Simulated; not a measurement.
## Zr2CF2 MXene monolayer in a perpendicular field

What dipole does a perpendicular field induce in the Zr2CF2 MXene monolayer? A positive field points along +c.

Program: an electronic-structure code. Level of theory: plane-wave DFT, PBE-D3(BJ), built-in PAW. Results are calculated unless marked as measured.

### 1. The starting structure

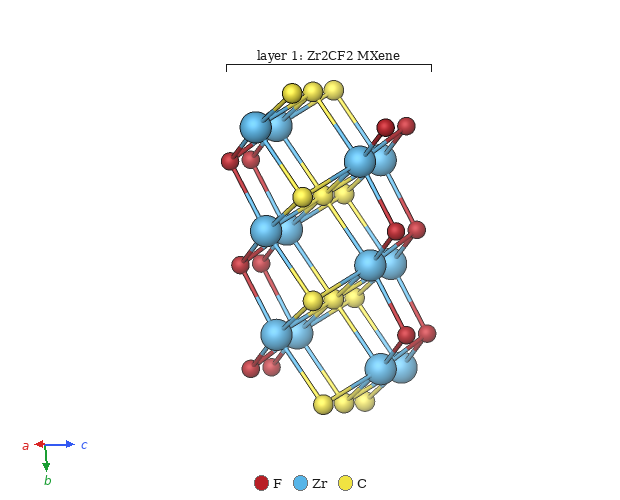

The cell as given, from the side, with the c axis across the page (fluorine red, zirconium blue, carbon yellow). 2×3×1 cells are drawn. Some periodic images of atoms are drawn too.

The cell holds 5 atoms: 2 F, 2 Zr and 1 C. Its edges and angles: a = 3.289 Å, b = 3.289 Å, c = 40.191 Å, α = 90.0°, β = 90.0°, γ = 120.0°. Vacuum lies along c.

### 2. Relaxation

The starting cell is a guess, so the in-plane lattice and the atoms are relaxed first, with the slab cut off from its images along the normal.

Contents of input.yaml:

```yaml
crystal:
  lattice:
    - [3.289, 0.0, 0.0]
    - [-1.6445, 2.848357553, 0.0]
    - [0.0, 0.0, 40.1906824045]
  atoms:
    - { symbol: F, position: [0.3333333333, 0.6666666667, 0.4428887228] }
    - { symbol: Zr, position: [0.6666666667, 0.3333333333, 0.4677101334] }
    - { symbol: C, position: [0.0, 0.0, 0.5] }
    - { symbol: Zr, position: [0.3333333333, 0.6666666667, 0.5322898666] }
    - { symbol: F, position: [0.6666666667, 0.3333333333, 0.5571112772] }
  periodic: [true, true, false]
kpoints:
  mp_grid: { grid: [12, 12, 1] }
hamiltonian:
  xc: pbe
  dispersion: d3bj
scf:
  occupations: { method: fermi_dirac, width: 0.05 }
  convergence: { dr2_threshold: 1.0e-09 }
relax:
  f_tol: 0.004
  max_steps: 90
  cell: {}
output:
  write_potential: true
  write_density: true
  volumetric_format: npy
```

The run is started by

```bash
dft run input.yaml --threads 2 --pin off --max-ram 3072MiB --backend cpu --events-out ev --progress --plain --runs-dir out
```

Numbers of over 12 decimals in the logs are rounded to 6 here.

Log:

```text
Warning: relax.cell: scf.convergence.dr2_threshold = 1e-9 eV is looser than the 2.34865266811e-10 eV advised for a relaxation that steers and ends on the stress (1e-10 eV for each atom of the cell: 5, times the square of relax.cell.stress_2d_tol = 0.05 N/m over 14.6 Å (the atoms' height at the walk's start and 5 Å past either face), 3.427e-2 GPa, over a crystal's default 0.05). What an SCF threshold leaves in a stress goes as its square root, and in the free energy as the threshold itself, and one threshold admits the most on a small cell: [figures from the program's tests cut] Set scf.convergence.dr2_threshold to 2.34865266811e-10 eV or tighter. [rest of the remark cut]
Engine: dft, x86_64-unknown-linux-gnu
Pseudopotentials: kind: paw
Pseudopotential: F, paw, valence charge 7, recommended cutoff 420 eV (normal), F.paw
Pseudopotential: Zr, paw, valence charge 12, recommended cutoff 420 eV (normal), Zr.paw
Pseudopotential: C, paw, valence charge 4, recommended cutoff 420 eV (normal), C.paw
Functional definition: PBE
  parameter kappa = 0.804
  parameter beta = 0.066725
  exchange = pbe_x(kappa = kappa, mu = beta*pi^2/3)
  correlation = pbe_c(beta = beta)
Crystal: 5 atoms, lattice volume = 376.516 Å³
Basis set: ecut = 420 eV, 7479 PW (Γ), exchange–correlation on 48×48×540 points (8 copies of the dense FFT grid, shifted against one another)
Bands: 26, of which v1, the nominal top of the filled ones, is band 21 counted from 1 (20 counted from 0)
Symmetry: 12 space group operations
Space group: P-3m1 (ITA 164), of the structure as read, at distance tolerance 7.2e-5 Å
k-points: 19 of 144
Non-local potential: F, projectors of the file, l = 0: 2, l = 1: 2, l = 2: 1
Non-local potential: Zr, projectors of the file, l = 0: 3, l = 1: 2, l = 2: 2, l = 3: 2
Non-local potential: C, projectors of the file, l = 0: 2, l = 1: 2, l = 2: 1
PAW form: soft (Blöchl's): semilocal exchange-correlation on the pseudo side does not see the compensation charge
PAW one-centre angular grid: F, 110 points (default); XC on 64 Gauss nodes
PAW one-centre angular grid: Zr, 590 points (default); XC on 64 Gauss nodes
PAW one-centre angular grid: C, 110 points (default); XC on 64 Gauss nodes
Initial density: superposition of atomic densities (neutral atoms: chi_scale 0, normalization atom), corrected by the library's trained network
Initial wavefunctions: pseudopotential atomic-orbital guess
Functional: x = pbe(κ = 0.804, μ = 0.219515), c = pbe(β = 0.066725)
SCF iter   1: F=—  HF=-10240.911794 eV  |F-HF|=—  |Δ(HF+E_count)|=         —  Δρ=2.94e-3  dr2=5.77e-2  ethr=1.77e-3  ⟨swp⟩=11.4  Hψ=3471  notcnv=0
preconditioner: auto → LDOS  [metal: Δε(μ)=0.102 eV  Ē_g=8.892 eV  σ=0.050 eV  W_gap=0.46  n_scr=24 (ndim 8)  ℏωp=9.0 eV  f_vac=0.810  D(μ)=1.17/eV (n_scr^D=8)  β→1.0]
SCF iter   2: F=—  HF=-10240.911618 eV  |F-HF|=—  |Δ(HF+E_count)|=   1.76e-4  Δρ=3.18e-3  dr2=3.30e-2  ethr=1.37e-4  ⟨swp⟩=5.1  Hψ=1461  notcnv=0  defer=4
SCF iter   3: F=—  HF=-10240.902169 eV  |F-HF|=—  |Δ(HF+E_count)|=   9.45e-3  Δρ=7.80e-4  dr2=1.98e-3  ethr=7.86e-5  ⟨swp⟩=3.7  Hψ=1117  notcnv=0  defer=5
SCF iter   4: F=—  HF=-10240.901691 eV  |F-HF|=—  |Δ(HF+E_count)|=   4.78e-4  Δρ=1.21e-4  dr2=1.22e-4  ethr=4.73e-6  ⟨swp⟩=3.5  Hψ=1045  notcnv=0  defer=4
SCF iter   5: F=—  HF=-10240.901688 eV  |F-HF|=—  |Δ(HF+E_count)|=   3.25e-6  Δρ=6.14e-5  dr2=1.75e-5  ethr=2.91e-7  ⟨swp⟩=3.4  Hψ=1127  notcnv=0  defer=4
SCF iter   6: F=—  HF=-10240.901563 eV  |F-HF|=—  |Δ(HF+E_count)|=   1.25e-4  Δρ=1.53e-5  dr2=5.54e-7  ethr=4.17e-8  ⟨swp⟩=3.1  Hψ=907  notcnv=0  defer=4
SCF iter   7: F=—  HF=-10240.901447 eV  |F-HF|=—  |Δ(HF+E_count)|=   1.16e-4  Δρ=4.62e-6  dr2=5.18e-8  ethr=1.32e-9  ⟨swp⟩=3.4  Hψ=1150  notcnv=0  defer=4
SCF iter   8: F=—  HF=-10240.901447 eV  |F-HF|=—  |Δ(HF+E_count)|=   2.32e-7  Δρ=7.51e-7  dr2=1.60e-9  ethr=1.23e-10  ⟨swp⟩=3.9  Hψ=1155  notcnv=0  defer=4
SCF iter   9: F=-10240.901447 eV  HF=-10240.901447 eV  |F-HF|=1.44e-9  |Δ(HF+E_count)|=   8.39e-9  Δρ=1.82e-7  dr2=8.90e-11  ethr=2.38e-12  ⟨swp⟩=12.1  Hψ=4008  notcnv=0
SCF 1 converged in 9 iterations: F = -10240.901447 eV  dr2 = 8.90e-11
  greatest PAW one-centre occupation: 0.996 electrons in one spin orbital (limit 2), on the Zr atom at site 3 (counted from 0), in its partial waves of l = 0
relax step   1: F+E_penalty+E_count = -10240.90144691 eV  Δ(F+E_penalty+E_count) = +0.000e0 eV  max|allowed force component| = 4.212e0 eV/Å  Δτ_max = 0.0000 Å  P = +8.929 N/m  Ω = 376.516 Å³  fix = [c, alpha, beta]  reactions: c +0.000 N/m  (9 SCF iters, accepted)
Crystal: 5 atoms, lattice volume = 373.685 Å³
Basis set: ecut = 420 eV, 7443 PW (Γ), exchange–correlation on 48×48×540 points (8 copies of the dense FFT grid, shifted against one another)
Initial density: handed on by an earlier stage of this run
Initial wavefunctions: those handed on with the density
iter 1 solved again at ethr=1.84e-3 eV; its pass at ethr=3.10e-3 eV (dr2=7.73e-1 eV) is discarded
SCF iter   1: F=—  HF=-10242.228753 eV  |F-HF|=—  |Δ(HF+E_count)|=         —  Δρ=1.10e-2  dr2=7.78e-1  ethr=1.84e-3  ⟨swp⟩=1.6  Hψ=4069  notcnv=0
preconditioner: auto → LDOS  [metal: Δε(μ)=0.089 eV  Ē_g=8.726 eV  σ=0.050 eV  W_gap=0.36  n_scr=24 (ndim 8)  ℏωp=9.0 eV  f_vac=0.816  D(μ)=1.30/eV (n_scr^D=10)  β→1.0]
SCF iter   2: F=—  HF=-10242.028924 eV  |F-HF|=—  |Δ(HF+E_count)|=   2.00e-1  Δρ=7.72e-3  dr2=2.79e-1  ethr=1.84e-3  ⟨swp⟩=5.5  Hψ=1602  notcnv=0  defer=3
SCF iter   3: F=—  HF=-10241.940859 eV  |F-HF|=—  |Δ(HF+E_count)|=   8.81e-2  Δρ=1.78e-3  dr2=1.42e-2  ethr=6.64e-4  ⟨swp⟩=3.7  Hψ=1149  notcnv=0  defer=6
SCF iter   4: F=—  HF=-10241.939255 eV  |F-HF|=—  |Δ(HF+E_count)|=   1.60e-3  Δρ=5.07e-4  dr2=7.80e-4  ethr=3.39e-5  ⟨swp⟩=2.9  Hψ=1032  notcnv=0  defer=6
SCF iter   5: F=—  HF=-10241.939466 eV  |F-HF|=—  |Δ(HF+E_count)|=   2.11e-4  Δρ=1.42e-4  dr2=5.86e-5  ethr=1.86e-6  ⟨swp⟩=3.5  Hψ=1148  notcnv=0  defer=6
SCF iter   6: F=—  HF=-10241.939503 eV  |F-HF|=—  |Δ(HF+E_count)|=   3.71e-5  Δρ=8.81e-5  dr2=1.72e-5  ethr=1.40e-7  ⟨swp⟩=3.5  Hψ=1135  notcnv=0  defer=6
SCF iter   7: F=—  HF=-10241.939504 eV  |F-HF|=—  |Δ(HF+E_count)|=   1.41e-6  Δρ=1.30e-5  dr2=4.08e-7  ethr=4.10e-8  ⟨swp⟩=3.1  Hψ=957  notcnv=0  defer=6
SCF iter   8: F=—  HF=-10241.939387 eV  |F-HF|=—  |Δ(HF+E_count)|=   1.17e-4  Δρ=2.83e-6  dr2=2.62e-8  ethr=9.72e-10  ⟨swp⟩=3.7  Hψ=1179  notcnv=0  defer=6
SCF iter   9: F=—  HF=-10241.939387 eV  |F-HF|=—  |Δ(HF+E_count)|=   8.14e-8  Δρ=9.53e-7  dr2=2.94e-9  ethr=6.24e-11  ⟨swp⟩=3.5  Hψ=1219  notcnv=0  defer=6
[...]
SCF iter   2: F=—  HF=-10242.020677 eV  |F-HF|=—  |Δ(HF+E_count)|=   3.25e-2  Δρ=4.90e-3  dr2=1.05e-1  ethr=6.67e-4  ⟨swp⟩=4.5  Hψ=1175  notcnv=0  defer=1
SCF iter   3: F=—  HF=-10241.998497 eV  |F-HF|=—  |Δ(HF+E_count)|=   2.22e-2  Δρ=1.43e-3  dr2=9.42e-3  ethr=2.51e-4  ⟨swp⟩=3.5  Hψ=1152  notcnv=0  defer=7
SCF iter   4: F=—  HF=-10241.996993 eV  |F-HF|=—  |Δ(HF+E_count)|=   1.50e-3  Δρ=2.77e-4  dr2=2.06e-4  ethr=2.24e-5  ⟨swp⟩=3.0  Hψ=969  notcnv=0  defer=7
SCF iter   5: F=—  HF=-10241.997137 eV  |F-HF|=—  |Δ(HF+E_count)|=   1.44e-4  Δρ=9.45e-5  dr2=2.16e-5  ethr=4.90e-7  ⟨swp⟩=3.9  Hψ=1221  notcnv=0  defer=7
SCF iter   6: F=—  HF=-10241.997284 eV  |F-HF|=—  |Δ(HF+E_count)|=   1.47e-4  Δρ=2.99e-5  dr2=2.64e-6  ethr=5.14e-8  ⟨swp⟩=3.1  Hψ=1037  notcnv=0  defer=7
SCF iter   7: F=—  HF=-10241.997170 eV  |F-HF|=—  |Δ(HF+E_count)|=   1.15e-4  Δρ=9.02e-6  dr2=1.77e-7  ethr=6.28e-9  ⟨swp⟩=3.7  Hψ=1208  notcnv=0  defer=7
SCF iter   8: F=—  HF=-10241.997170 eV  |F-HF|=—  |Δ(HF+E_count)|=   2.46e-7  Δρ=2.24e-6  dr2=1.05e-8  ethr=4.22e-10  ⟨swp⟩=3.0  Hψ=1049  notcnv=0  defer=7
SCF iter   9: F=—  HF=-10241.997170 eV  |F-HF|=—  |Δ(HF+E_count)|=   1.19e-7  Δρ=9.38e-7  dr2=2.76e-9  ethr=2.38e-12  ⟨swp⟩=13.6  Hψ=4648  notcnv=0
SCF iter  10: F=-10241.997170 eV  HF=-10241.997170 eV  |F-HF|=1.06e-8  |Δ(HF+E_count)|=   2.35e-8  Δρ=2.26e-7  dr2=1.26e-10  ethr=2.38e-12  ⟨swp⟩=12.0  Hψ=4003  notcnv=0
SCF 3 converged in 10 iterations: F = -10241.997170 eV  dr2 = 1.26e-10
relax step   3: F+E_penalty+E_count = -10241.99716991 eV  Δ(F+E_penalty+E_count) = -5.778e-2 eV  max|allowed force component| = 3.885e-1 eV/Å  Δτ_max = 0.1979 Å  P = +1.459 N/m  Ω = 361.724 Å³  energy of the carried Pulay correction = +6.771e-3 eV  fix = [c, alpha, beta]  reactions: c +0.000 N/m  (10 SCF iters, accepted)
[...]
relax step   4: F+E_penalty+E_count = -10242.07744183 eV  Δ(F+E_penalty+E_count) = -8.027e-2 eV  max|allowed force component| = 3.141e-1 eV/Å  Δτ_max = 0.1077 Å  P = +0.493 N/m  Ω = 372.301 Å³  energy of the carried Pulay correction = +1.902e-3 eV  fix = [c, alpha, beta]  reactions: c +0.000 N/m  (9 SCF iters, accepted)
[...]
relax step   5: F+E_penalty+E_count = -10242.07993618 eV  Δ(F+E_penalty+E_count) = -2.494e-3 eV  max|allowed force component| = 7.975e-2 eV/Å  Δτ_max = 0.0185 Å  P = -0.406 N/m  Ω = 376.163 Å³  energy of the carried Pulay correction = +1.586e-4 eV  fix = [c, alpha, beta]  reactions: c -0.000 N/m  (7 SCF iters, accepted)
[...]
relax step   6: F+E_penalty+E_count = -10242.08117217 eV  Δ(F+E_penalty+E_count) = -1.236e-3 eV  max|allowed force component| = 1.500e-3 eV/Å  Δτ_max = 0.0037 Å  P = -0.020 N/m  Ω = 374.890 Å³  energy of the carried Pulay correction = +7.312e-4 eV  fix = [c, alpha, beta]  reactions: c -0.000 N/m  (7 SCF iters, accepted)
Initial wavefunctions: pseudopotential atomic-orbital guess (no wavefunctions were taken with the density)
iter 1 solved again at ethr=2.40e-8 eV; its pass at ethr=3.10e-3 eV (dr2=1.01e-5 eV) is discarded
SCF iter   1: F=—  HF=-10242.080549 eV  |F-HF|=—  |Δ(HF+E_count)|=         —  Δρ=1.51e-5  dr2=1.28e-7  ethr=2.40e-8  ⟨swp⟩=7.8  Hψ=6002  notcnv=0
preconditioner: auto → LDOS  [metal: Δε(μ)=0.060 eV  Ē_g=8.297 eV  σ=0.050 eV  W_gap=0.28  n_scr=24 (ndim 8)  ℏωp=9.0 eV  f_vac=0.807  D(μ)=1.40/eV (n_scr^D=10)  β→1.0]
SCF iter   2: F=—  HF=-10242.080443 eV  |F-HF|=—  |Δ(HF+E_count)|=   1.06e-4  Δρ=8.83e-6  dr2=1.55e-7  ethr=3.06e-10  ⟨swp⟩=3.8  Hψ=1298  notcnv=0
SCF iter   3: F=—  HF=-10242.080443 eV  |F-HF|=—  |Δ(HF+E_count)|=   4.18e-8  Δρ=1.87e-6  dr2=7.07e-9  ethr=3.06e-10  ⟨swp⟩=2.7  Hψ=901  notcnv=0
SCF iter   4: F=-10242.080443 eV  HF=-10242.080443 eV  |F-HF|=7.00e-10  |Δ(HF+E_count)|=   9.33e-9  Δρ=2.69e-7  dr2=2.14e-10  ethr=2.38e-12  ⟨swp⟩=14.6  Hψ=5208  notcnv=0
SCF 7 converged in 4 iterations: F = -10242.080443 eV  dr2 = 2.14e-10
relax step   7: F+E_penalty+E_count = -10242.08044323 eV  Δ(F+E_penalty+E_count) = +7.289e-4 eV  max|allowed force component| = 1.376e-3 eV/Å  Δτ_max = 0.0000 Å  P = -0.015 N/m  Ω = 374.890 Å³  fix = [c, alpha, beta]  reactions: c -0.000 N/m  stress off target by 1.55e-2 N/m on what of the cell is left free  SCF on the basis re-selected at this cell (its energy is not comparable with the rows above)  (4 SCF iters)
basis re-selected at this cell: Δ(F+E_penalty+E_count) = +7.289e-4 eV, ΔP = +0.004 N/m vs the last step (what re-selecting the basis moved, of the pressure what is left beyond the Pulay correction that the steps carried, after the strain that the cell walked since its last selection, with what the two solves' SCF thresholds leave and, on support functions, any second-order correction that the steps lacked; it is no m [...]
WARN: The output density's exchange-correlation potential varies sharply where the density is thin. Do not read a vacuum level from v_tot or v_xc, or from such a field of the output density. On a cell that repeats whose density bears no net charge and no dipole along the vacuum's axis use v_es (v_loc + v_h of the components); under efield.dipole_correction with no amplitude use v_es + v_field, which holds any externa [...]
SCF converged after 4 iterations
Free energy (F): -10242.080443 eV
Harris-Foulkes:  -10242.080443 eV  (|F-HF|=7.00e-10)
Internal energy: -10242.068787 eV  (E = F + TS)
E sigma→0 (E₀):  -10242.074615 eV
Entropy (-TS):   -0.011656 eV (-2.331 meV/atom)
Fermi energy:    -3.985408 eV
--- Per-component energies (eV) ---
  E_band       = -928.061989
  E_kinetic    = 1173.698066
  E_local      = -138643.584070  (includes V_loc(G=0)·N_el)
  E_nonlocal   = 330.953206
  E_hartree    = 68579.629464
  E_xc         = -534.620685
  E_vxc        = -650.833401  (∫ρ·V_xc dr)
  E_paw        = -6406.928121  (= ΣΔE_a)
  E_vpaw       = -297.558587  (= ΣTr[D̂ρ^β])
  E_aug_tail   = 0.004133  (compensation charges beyond the density's cutoff)
  E_ewald      = 65259.783984
  E_disp       = -1.004764  (pairwise vdW)
  E_smearing   = -0.011656  (= −TS)
  E_closure    = -0.000000  (closes the sum)
  Σ components = -10242.080443   (vs F -10242.080443, Δ=0.00e0)
--- Forces (eV/Å), atoms counted from 1 ---
  atom   1  F      0.00000000     0.00000000    -0.00137567
  atom   2  Zr     0.00000000     0.00000000    -0.00110132
  atom   3  C     -0.00000000     0.00000000     0.00000000
  atom   4  Zr     0.00000000    -0.00000000     0.00110132
  atom   5  F      0.00000000    -0.00000000     0.00137567
  max |Σ_I F_I| component: 2.02e-18 eV/Å
--- 2D stress c σ (N/m, compression-positive) ---
       -0.015456      -0.000000       0.000000
        0.000000      -0.015456      -0.000000
        0.000000      -0.000000      -0.000000
  P = ½ c Tr σ = -0.0155 N/m
--- Band table (eV; the first three rows and the last of 19) ---
  k-point 0: bands = [... 17 lower, -8.2962, -7.0603, -7.0603, -3.8001, -3.8001, -3.5880, -2.0822, -1.7140, ... 1 higher]
  k-point 1: bands = [... 17 lower, -8.2260, -7.2507, -7.0758, -4.0598, -3.6516, -3.5187, -1.9349, -1.8126, ... 1 higher]
  k-point 2: bands = [... 17 lower, -8.0640, -7.6421, -7.0999, -4.6252, -3.2816, -3.2269, -1.9724, -1.8813, ... 1 higher]
  k-point 18: bands = [... 17 lower, -8.0975, -8.0975, -7.3798, -3.5632, -2.7429, -2.7429, -1.3788, -0.8829, ... 1 higher]
  the weakly bound empty levels are not read free of the cell's end (no_gap_told)
--- Relaxed structure (6 steps of the walk, 6 accepted, 1 SCFs on fresh bases) ---
  F+E_penalty+E_count = -10242.08044323 eV   max|allowed force component| = 1.376e-3 eV/Å   (the final SCF, on the basis selected at the relaxed cell)
  cell:  # Å, volume = 374.8905 Å³
    - [3.281891, 0, 0]
    - [-1.640946, 2.842201, 0]
    - [0, 0, 40.1906824045]
  atoms:
    - { symbol: F, position: [0.333333, 0.666667, 0.436103] }
    - { symbol: Zr, position: [0.666667, 0.333333, 0.469332] }
    - { symbol: C, position: [0, 0, 0.5] }
    - { symbol: Zr, position: [0.333333, 0.666667, 0.530668] }
    - { symbol: F, position: [0.666667, 0.333333, 0.563897] }
```

Run time: 58 s. Hardware: 2 threads of Intel Xeon Platinum 8375C at 2.90GHz (Ice Lake), shared host; peak memory 0.79 GiB; 1.9 min of CPU time.

The steps of the relaxation:

```csv
step,energy less that of the first step (eV),largest force component (eV/Å),volume (Å³)
1,0.0000,4.2122,376.52
2,-1.0379,1.8452,373.68
3,-1.0957,0.3885,361.72
4,-1.1760,0.3141,372.30
5,-1.1785,0.0798,376.16
6,-1.1797,0.0015,374.89
7*,-1.1790,0.0014,374.89
```

Relaxation steps marked * repeat the geometry before them on a plane-wave basis chosen anew for their cell, so energy and pressure can jump there.

Forces are held to the 12 operations that the run works with; a distortion that breaks them can't arise in this run.

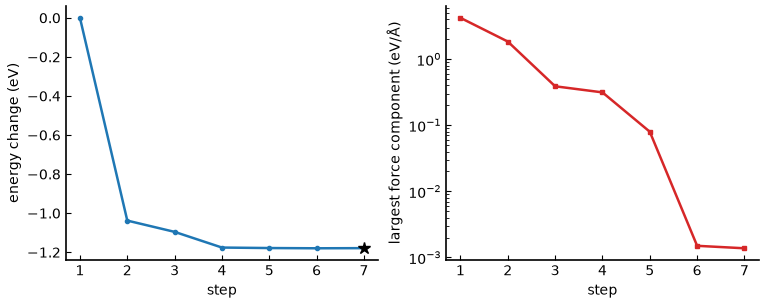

Energy and largest force along the relaxation. Stars mark steps on a basis chosen anew.

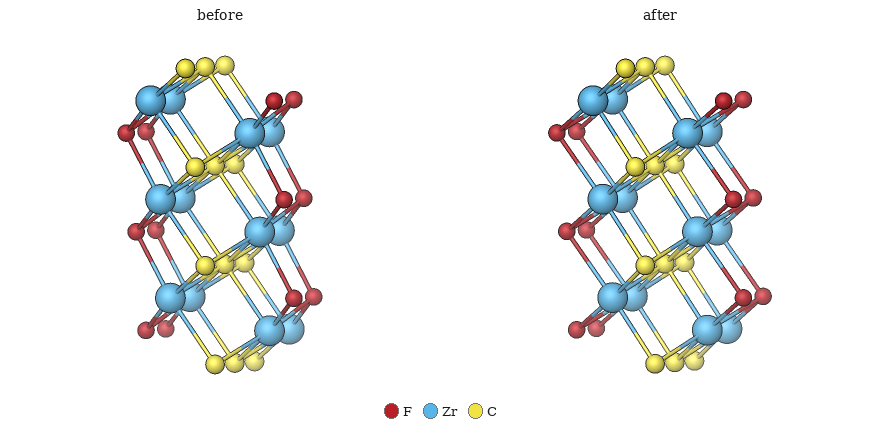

The structure before and after the relaxation, drawn at the same scale.

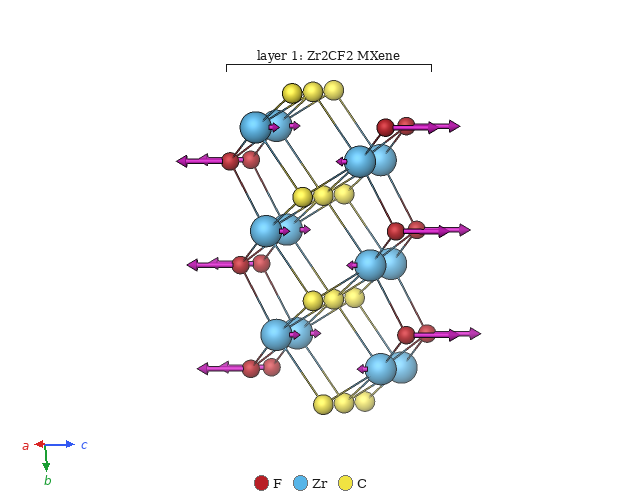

Displacements in the relaxation, exaggerated, measured against the changing cell; the longest in the cell stands for 0.27 Å. 2×3×1 cells are drawn. Some periodic images of atoms are drawn too.

```csv
cell as run,before,after,change
a (Å),3.289,3.282,-0.2 %
b (Å),3.289,3.282,-0.2 %
```

The atoms that moved most (Å, along periodic axes as changes of fractional coordinates times the final cell, across vacuum about the mean position):

```csv
atom,dx,dy,dz,length
F5,0.000,0.000,0.273,0.273
F1,0.000,0.000,-0.273,0.273
Zr2,0.000,0.000,0.065,0.065
Zr4,0.000,0.000,-0.065,0.065
```

Final coordinates:

```xyz
5
Lattice="3.2819 0.0000 0.0000 -1.6409 2.8422 0.0000 0.0000 0.0000 40.1907" Properties=species:S:1:pos:R:3
F     0.0000    1.8948   17.5273
Zr    1.6409    0.9474   18.8628
C     0.0000    0.0000   20.0953
Zr    0.0000    1.8948   21.3279
F     1.6409    0.9474   22.6634
```

Numbers from this step:

```
energy at zero smearing : -10242.0746 eV
```

The lattice constant a goes from 3.289 to 3.282 Å.

(Continued in part 2 of 2.)

[Logs are printed without paths, hosts, clocks, repeated set-up lines and the standing remarks that a program may print on its own settings, such as how far it seeks lower states.]

[Hosts, paths, dates, database ids (printed as entryN), source tags and the programs' standing remarks are cut or masked in the printed files.]

[Maps of the electrostatic potential energy from the program leave out the sawtooth potential of an applied field or a dipole correction, so their vacuum need not be flat; planar profiles and work functions include it.]
